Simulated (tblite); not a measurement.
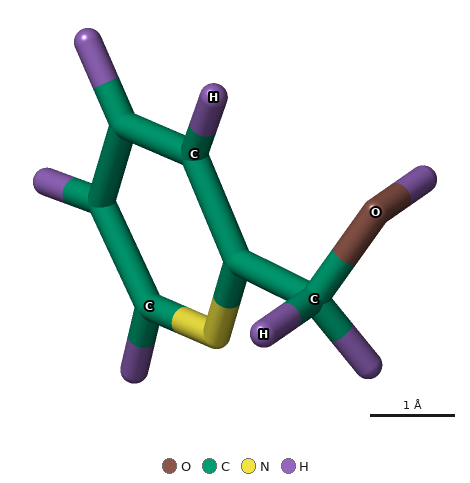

The starting structure (stick view, seen at a tilt). Bond lengths as drawn: C–C 1.38 to 1.51 Å, C–H 1.08 to 1.10 Å, C–N 1.32 to 1.33 Å, C–O 1.41 Å and H–O 0.96 Å.

C6H7NO: molecular dynamics (part 1 of 2)

C6H7NO (2-pyridinemethanol), computed with GFN2-xTB Langevin dynamics, gas phase (tblite 0.8.0).

**Input file**
```
{"job": {"dt": 1.5, "steps": 5000, "equilibration": 400, "friction": 0.005, "h_mass": 4.0, "temperature": 500, "xc": "GFN2-xTB", "basis": "xTB", "kind": "md"}, "charge": 0, "multiplicity": 1}
O      2.780810     0.400123    -0.067400
C      1.919306    -0.707453     0.039763
C      0.457726    -0.337149     0.093632
C      0.043841     0.880301     0.625018
C     -1.310235     1.164936     0.653022
C     -2.200233     0.225680     0.155666
C     -1.684949    -0.957818    -0.350180
N     -0.393551    -1.233550    -0.387403
H      2.587753     0.864497    -0.889476
H      2.195755    -1.204237     0.975718
H      2.072306    -1.421524    -0.780211
H      0.777010     1.574712     1.005909
H     -1.665593     2.101874     1.057591
H     -3.263728     0.406519     0.158961
H     -2.333874    -1.724952    -0.752506
```

The first line tells a small driver script what to run in tblite; the rest is the geometry in Å.

Hardware: 1 CPU thread, shared host.

Command:
```bash
OMP_NUM_THREADS=1 python <driver script> task.json out
```

**Output**
```
t/fs     T/K   E - E0/eV
     0.0    373.8     0.0000
   337.5    450.6     0.7026
   675.0    364.8     0.6469
  1012.5    311.7     0.6474
  1350.0    499.7     0.5937
  1687.5    548.2     1.2524
  2025.0    507.5     0.6122
  2362.5    428.0     0.7574
  2700.0    465.4     1.1128
  3037.5    406.8     0.7826
  3375.0    336.7     0.6480
  3712.5    614.2     0.4856
  4050.0    524.5     0.8191
  4387.5    501.4     0.7311
  4725.0    449.8     0.9770
  5062.5    659.4     0.7959
  5400.0    618.2     0.6612
  5737.5    565.2     0.9515
  6075.0    710.2     0.5247
  6412.5    813.7     0.9150
  6750.0    495.7     1.2687
  7087.5    524.0     1.0138
  7425.0    468.1     1.3097
  7762.5    459.4     0.7657
  8100.0    513.4     0.9386
```

**Trajectory as extended XYZ (Å, eV, eV/Å), 25 frames, from step=0 to step=5400**
```
15
Properties=species:S:1:pos:R:3:forces:R:3 step=0 time_fs=0.0 energy=-636.16461 temperature=373.8
O     2.7808    0.4001   -0.0674    0.0000   0.0010  -0.0010
C     1.9193   -0.7075    0.0398    0.0000  -0.0020  -0.0010
C     0.4577   -0.3371    0.0936    0.0010  -0.0020   0.0020
C     0.0438    0.8803    0.6250    0.0020   0.0010  -0.0010
C    -1.3102    1.1649    0.6530   -0.0010   0.0010   0.0000
C    -2.2002    0.2257    0.1557   -0.0010   0.0000   0.0000
C    -1.6849   -0.9578   -0.3502    0.0010   0.0010   0.0000
N    -0.3936   -1.2336   -0.3874    0.0010  -0.0010  -0.0010
H     2.5878    0.8645   -0.8895    0.0010  -0.0010   0.0010
H     2.1958   -1.2042    0.9757    0.0000   0.0000  -0.0010
H     2.0723   -1.4215   -0.7802   -0.0010   0.0000   0.0010
H     0.7770    1.5747    1.0059   -0.0010   0.0030   0.0000
H    -1.6656    2.1019    1.0576    0.0000   0.0000   0.0020
H    -3.2637    0.4065    0.1590   -0.0020   0.0000   0.0000
H    -2.3339   -1.7250   -0.7525    0.0000  -0.0020  -0.0010
15
Properties=species:S:1:pos:R:3:forces:R:3 step=225 time_fs=337.5 energy=-635.46205 temperature=450.6
O     2.4604   -0.0526    0.6880    1.4900   0.9540   1.8140
C     1.5502   -1.0484    0.6985   -0.4250  -1.4120  -0.7090
C     0.1639   -0.6255    0.3597    1.8920  -2.3980  -0.6780
C    -0.2509    0.6289    0.5223   -1.6790   2.9400   1.3790
C    -1.6471    0.8170    0.6082    0.2380  -0.7740  -0.1790
C    -2.4933   -0.3027    0.3373    0.5710   3.5110   0.6810
C    -1.8296   -1.3653   -0.1556   -0.9790  -3.1930  -0.8720
N    -0.5433   -1.6283   -0.1375   -0.7240   0.8390   0.4830
H     2.4812    0.2943   -0.1750    0.1930   0.7840  -1.5350
H     1.5199   -1.5394    1.6617    0.1400   0.0690   0.5670
H     1.8264   -1.8302   -0.0185    0.0680  -0.3670  -0.1550
H     0.4615    1.4356    0.8280   -0.7720  -0.7790  -0.3780
H    -1.9803    1.7858    0.9450   -0.3960  -0.0740  -0.1320
H    -3.5717   -0.1996    0.4532    0.4610  -0.2650  -0.1480
H    -2.4086   -2.2339   -0.4880   -0.0770   0.1650  -0.1370
15
Properties=species:S:1:pos:R:3:forces:R:3 step=450 time_fs=675.0 energy=-635.51770 temperature=364.8
O     2.5482   -0.6699   -1.0024    0.1580  -0.2420   1.1010
C     2.1302   -1.2694    0.2566    1.2950   1.1710  -0.6300
C     0.6533   -1.1602    0.3152   -2.1420   1.3140   0.7090
C     0.0246    0.0772   -0.0322    0.4590  -1.1050  -0.2760
C    -1.3306    0.2655    0.0996   -0.3440  -0.8170   0.5510
C    -2.0753   -0.8774    0.4076   -1.9400   0.0280   0.2680
C    -1.4418   -2.1015    0.6298   -0.2010   0.2280   0.0260
N    -0.1094   -2.1701    0.7215   -0.0010  -0.6970  -0.5230
H     2.2388   -1.2608   -1.6834   -0.1120  -0.1240  -0.4380
H     2.7588   -0.7391    1.0445   -1.1740  -0.2750  -0.6990
H     2.4483   -2.2905    0.2745    0.0940  -0.8800   0.0880
H     0.5330    0.8052   -0.5997    1.0270   0.7960   0.0760
H    -1.7503    1.2703    0.0222   -0.0470  -0.5450  -0.2350
H    -3.2222   -0.8165    0.4703    1.7850  -0.1060  -0.1200
H    -2.0626   -3.0497    0.7352    1.1430   1.2550   0.1020
15
Properties=species:S:1:pos:R:3:forces:R:3 step=675 time_fs=1012.5 energy=-635.51718 temperature=311.7
O     3.4056   -0.8575   -0.2873   -1.4230  -0.8790   0.5280
C     2.7038   -1.7487    0.6093    0.1220   0.1240   0.3250
C     1.1572   -1.5699    0.7222    1.2540  -0.9430  -0.9960
C     0.4555   -0.6674   -0.0884    0.2150  -0.1890   0.6120
C    -0.9168   -0.6934   -0.0206   -0.2480  -1.5580   1.7320
C    -1.5919   -1.5141    0.8920    3.1180  -0.8650   0.5690
C    -0.7631   -2.3651    1.6759   -0.4630   0.4630   0.9680
N     0.5451   -2.4627    1.5135    0.3120   1.2570  -0.2810
H     2.7873   -0.7132   -1.0205    0.4210   0.0060   0.0370
H     3.1651   -1.5949    1.5984   -0.2730   0.3100  -0.0880
H     2.9770   -2.8226    0.4160   -0.5460   0.6880  -0.3900
H     0.8738    0.1308   -0.6802    0.4660  -0.2020  -0.0210
H    -1.4963   -0.0432   -0.5593   -1.1070   1.4680  -1.3970
H    -2.6107   -1.4734    1.0605   -1.6000   0.0680   0.0940
H    -1.0601   -2.8569    2.6587   -0.2490   0.2540  -1.6910
15
Properties=species:S:1:pos:R:3:forces:R:3 step=900 time_fs=1350.0 energy=-635.57089 temperature=499.7
O     3.5821   -0.2756    0.2955   -0.1820  -0.1150   0.4650
C     2.9448   -1.4558    0.8537    1.3340   2.2490  -0.6030
C     1.4808   -1.3588    0.9173   -1.0750  -1.2840  -0.3250
C     0.8097   -0.1680    0.6123   -1.1960  -2.0460   0.9900
C    -0.5852   -0.3612    0.5911    0.3430  -0.8020   0.2640
C    -1.1756   -1.5968    0.8927    2.6080   0.5580   0.2260
C    -0.3809   -2.6839    1.3010   -0.2760   2.3960  -1.3040
N     0.9083   -2.5779    1.1985    1.6210   1.3020   0.2550
H     3.4130   -0.1702   -0.6473   -0.2190  -0.2820   0.0660
H     3.3546   -1.4629    1.8492    0.2220  -0.3500   0.5180
H     3.3068   -2.2610    0.2679    0.0560  -1.2790  -0.2660
H     1.3364    0.7611    0.5430   -0.1100   0.1050  -0.2590
H    -1.2502    0.4209    0.3462   -0.4350   0.8390  -0.3160
H    -2.1739   -1.7689    0.7827   -2.4660   0.0160  -0.1170
H    -0.8478   -3.5779    1.5660   -0.2250  -1.3060   0.4080
15
Properties=species:S:1:pos:R:3:forces:R:3 step=1125 time_fs=1687.5 energy=-634.91217 temperature=548.2
O     2.5573    1.3707    1.4128    2.8730   0.6070   0.6350
C     2.5651    0.0150    1.6792    0.6280  -1.6780   1.9880
C     1.2885   -0.4858    1.1839   -2.4410  -1.5660  -0.9190
C     0.2587    0.3851    0.7596    1.2740   0.9320   0.9480
C    -0.9427   -0.1079    0.3122   -0.8230  -1.0310  -0.0350
C    -0.9766   -1.5092    0.0649    4.4620   1.8750   2.6900
C     0.1321   -2.3470    0.4488   -1.8320   2.4680  -1.0960
N     1.1579   -1.8169    1.0735    0.9050   0.0020  -0.0760
H     3.4311    1.7004    1.7689   -1.1990  -0.0130  -0.6190
H     2.6973   -0.2227    2.8028   -0.7340   0.6980  -0.6900
H     3.3582   -0.7327    1.3592   -0.1740   1.4310  -0.8560
H     0.5674    1.4428    0.8774   -0.9330  -0.6430  -0.2260
H    -1.9097    0.4910    0.1708    1.7610  -0.6840  -0.0300
H    -1.7483   -1.8038   -0.4526   -3.8110  -2.0960  -2.3050
H     0.1844   -3.3379    0.0347    0.0430  -0.3010   0.5920
15
Properties=species:S:1:pos:R:3:forces:R:3 step=1350 time_fs=2025.0 energy=-635.55242 temperature=507.5
O     1.1849    1.4492    3.5543   -0.1820  -0.4250  -0.3550
C     1.8396    1.3681    2.2696    0.0520   2.9710   1.4860
C     0.9971    0.5732    1.3197    1.1420  -1.4380   0.6580
C    -0.1408    1.0346    0.7316   -1.5110   1.6980  -1.4530
C    -0.9697    0.1785   -0.0238    0.7130  -0.4550   0.9370
C    -0.5689   -1.1640   -0.0461   -0.5230   0.1870  -1.4320
C     0.6194   -1.5682    0.5556   -0.4050   0.9140   0.5480
N     1.3547   -0.7282    1.2719   -0.2340   0.1980  -0.2820
H     1.2576    0.5562    3.8919   -0.3130  -0.2160   0.4600
H     2.8249    0.9554    2.5613   -0.2020   0.1010  -1.2030
H     1.8930    2.5456    2.0950    0.1970  -2.3220  -0.5650
H    -0.3380    2.1407    0.7087    0.0650  -1.1790   0.2960
H    -1.9227    0.4808   -0.4822    0.7760   0.0070   0.2450
H    -1.1121   -1.8285   -0.7418    0.2620   0.1180   0.7780
H     0.9255   -2.5976    0.5626    0.1620  -0.1590  -0.1180
15
Properties=species:S:1:pos:R:3:forces:R:3 step=1575 time_fs=2362.5 energy=-635.40724 temperature=428.0
O     1.2964    1.4740    3.3226   -0.2720   1.2600   0.5400
C     1.9468    0.4316    2.7059    0.7560  -1.1980  -0.2160
C     1.1706   -0.2145    1.5402    0.6020  -1.6820   0.9680
C    -0.0678    0.2830    1.1198    0.4810  -0.9290  -0.1500
C    -0.7434   -0.5539    0.1852   -0.9830   1.2030  -0.4600
C    -0.1350   -1.6810   -0.3797    0.2590   0.7170   1.2410
C     1.0977   -2.0963    0.1928   -1.4600   1.0340  -0.1580
N     1.6821   -1.4613    1.1618   -0.5680   3.0450   0.7440
H     0.5025    1.3055    3.8536    0.2750  -0.7310  -0.3120
H     2.4094   -0.3350    3.4036   -1.3100   0.0490  -0.2580
H     2.9085    0.8578    2.4075   -0.1240   0.4530  -0.8930
H    -0.4409    1.2443    1.5690    0.2370  -1.2600  -0.8010
H    -1.8031   -0.2196   -0.1531    1.8290  -0.6820   0.4700
H    -0.6383   -2.2442   -1.1428    0.0240  -0.1160  -0.0410
H     1.6189   -2.9707   -0.0566    0.2540  -1.1640  -0.6740
15
Properties=species:S:1:pos:R:3:forces:R:3 step=1800 time_fs=2700.0 energy=-635.05178 temperature=465.4
O     1.1153    1.7613    2.0353   -0.2580   3.5380  -1.4260
C     1.0911    0.6239    2.7025    2.2790  -2.1380   3.0550
C     0.7750   -0.3837    1.6535   -0.2780  -1.2640   0.7760
C    -0.5382   -0.3001    1.2537   -2.4620  -0.0290  -1.4430
C    -0.8674   -0.7877   -0.0268    1.3590   0.1030   1.4030
C     0.1022   -1.5201   -0.6899   -0.3920  -1.3120  -0.5030
C     1.2451   -1.9275    0.0116    0.5930   1.2670   0.0550
N     1.6329   -1.2148    1.0870   -0.3120  -0.6280  -0.2510
H     0.3366    1.6525    1.4993   -0.6200   1.0530  -0.8440
H     0.4456    0.6885    3.6364   -0.0580  -0.5630  -0.9690
H     2.1244    0.5694    3.0999   -0.1240  -0.7260   0.0400
H    -1.3810    0.1558    1.8274    1.0940  -0.1760  -0.2650
H    -1.8100   -0.6124   -0.4677   -0.7180   0.1530  -0.2760
H    -0.2166   -1.9063   -1.6741    0.7170   0.0280   0.5340
H     1.9919   -2.6813   -0.3221   -0.8190   0.6940   0.1170
15
Properties=species:S:1:pos:R:3:forces:R:3 step=2025 time_fs=3037.5 energy=-635.38203 temperature=406.8
O     1.4933    2.3788    2.2729   -0.6420   0.0530   0.3040
C     1.8615    1.0251    2.4292   -0.1750   0.6230   0.2320
C     1.0752    0.0845    1.5853   -1.3210   0.1670  -0.5000
C    -0.2902    0.2866    1.2735    1.1570  -0.7780  -0.4860
C    -0.7107   -0.4853    0.2062    0.6870  -0.3990  -0.7420
C     0.0765   -1.3480   -0.5739    2.2700  -0.0990   2.4310
C     1.4260   -1.5656   -0.0728   -1.3670   1.8630  -0.5500
N     1.8268   -0.7932    0.9602    0.3650  -1.2560  -1.3000
H     0.5983    2.5168    2.6282    0.3340  -0.0480  -0.1400
H     1.8445    0.7381    3.4908    0.2410  -0.0290  -0.0790
H     2.8336    1.0022    1.9712    0.8460  -0.1750   0.4120
H    -0.9514    1.0199    1.7139    0.2310  -0.1510   0.1030
H    -1.6469   -0.3315   -0.2274   -1.6540   0.3310  -0.1680
H    -0.4064   -1.8520   -1.3792    0.2850  -0.2160  -0.4170
H     2.2680   -2.0339   -0.6559   -1.2570   0.1130   0.9000
15
Properties=species:S:1:pos:R:3:forces:R:3 step=2250 time_fs=3375.0 energy=-635.51662 temperature=336.7
O     1.2044    2.3953    2.2441    0.1540  -0.5980  -1.2570
C     2.0675    1.3094    2.5164    0.8950   0.6610  -0.0420
C     1.4453    0.0328    2.0146   -0.9100   0.2380  -0.0100
C     0.0678   -0.3362    2.2243    2.6300   0.7040  -0.3210
C    -0.4470   -1.3278    1.4581    0.2930  -0.0480  -0.8030
C     0.4011   -1.9992    0.5614   -2.5180  -1.0480   0.1780
C     1.7102   -1.7149    0.6205    2.0430  -0.2700  -1.5640
N     2.2152   -0.6297    1.1882    0.1970  -0.6740   0.5820
H     0.9888    2.9490    2.9691    0.0170   0.3920   1.1550
H     2.4321    1.2879    3.5360   -0.7370  -0.2950   0.8560
H     3.0754    1.4787    2.0355   -0.9300  -0.2040  -0.5510
H    -0.5257    0.2099    2.8862   -0.6520   0.6860   0.8970
H    -1.5003   -1.4492    1.5036   -0.6480  -0.5610  -0.1500
H    -0.0263   -2.7617   -0.1179    0.4500   0.4390   0.5740
H     2.4092   -2.3177   -0.0015   -0.2850   0.5780   0.4560
15
Properties=species:S:1:pos:R:3:forces:R:3 step=2475 time_fs=3712.5 energy=-635.67903 temperature=614.2
O     0.8800    1.6037    2.3559    1.1500  -0.9550   0.0740
C     2.0920    0.7789    2.4243   -0.2860   0.9160  -0.6600
C     1.9630   -0.5498    1.7288    1.9640  -0.6200   0.3620
C     0.8014   -0.9993    1.2090   -1.9810  -0.8130  -0.3840
C     0.7157   -2.3090    0.6944    0.2780  -0.5430   0.2390
C     1.8140   -3.1899    0.8116   -0.0220   0.8510  -0.8900
C     3.0012   -2.5761    1.2440   -0.6490   0.9770   0.7060
N     3.0920   -1.3182    1.7060   -1.0180  -0.3790  -0.3760
H     0.9949    2.3729    2.9314    0.1170  -0.2990  -0.1740
H     2.3015    0.5066    3.4710    0.2830   0.5400  -0.2000
H     2.9355    1.3215    1.8861   -0.6660  -0.3940   0.9970
H    -0.0710   -0.3305    1.3324    0.4690  -0.6250  -0.5300
H    -0.2130   -2.6682    0.2418    0.2820   0.1860   0.2850
H     1.8320   -4.2424    0.4079   -0.2200   1.3680   0.6310
H     3.9206   -3.1206    1.3205    0.2970  -0.2090  -0.0800
15
Properties=species:S:1:pos:R:3:forces:R:3 step=2700 time_fs=4050.0 energy=-635.34556 temperature=524.5
O     1.5402    0.5394    3.0240    1.6270   0.5130   1.3070
C     2.3435    0.7527    1.8902    1.1430  -1.5860  -0.8720
C     2.5594   -0.6300    1.1977   -3.0190   1.3930   1.6390
C     1.3554   -1.3794    1.1003   -0.3510   2.4930   0.2620
C     1.4952   -2.6523    0.7373   -1.8230  -2.1810  -0.2930
C     2.7218   -3.1738    0.4568    0.0250  -1.7280  -0.0380
C     3.7824   -2.4025    0.7421    2.9480  -1.1960  -2.0720
N     3.7086   -1.1363    1.0011    2.1330   1.0730   0.9030
H     2.1901    0.5272    3.7765   -1.1470  -0.2030  -0.6760
H     3.3170    1.2706    2.0331   -0.6820  -0.2710   0.1920
H     1.7482    1.2369    1.1769   -0.8640   1.4100  -0.8880
H     0.3672   -0.9037    1.2456    0.8470  -0.3560   0.1650
H     0.6715   -3.3603    0.7346   -0.3280   0.3060  -0.2950
H     2.8139   -4.1919    0.1099    0.1150  -0.0620   0.1520
H     4.8005   -2.7933    0.4902   -0.6250   0.3970   0.5150
```

Timing: the tblite run behind this (15 atoms in its input) took 47 s of wall time on one thread of Arm Neoverse N1, with a peak memory of 0.48 GiB. The machine was shared with other jobs.
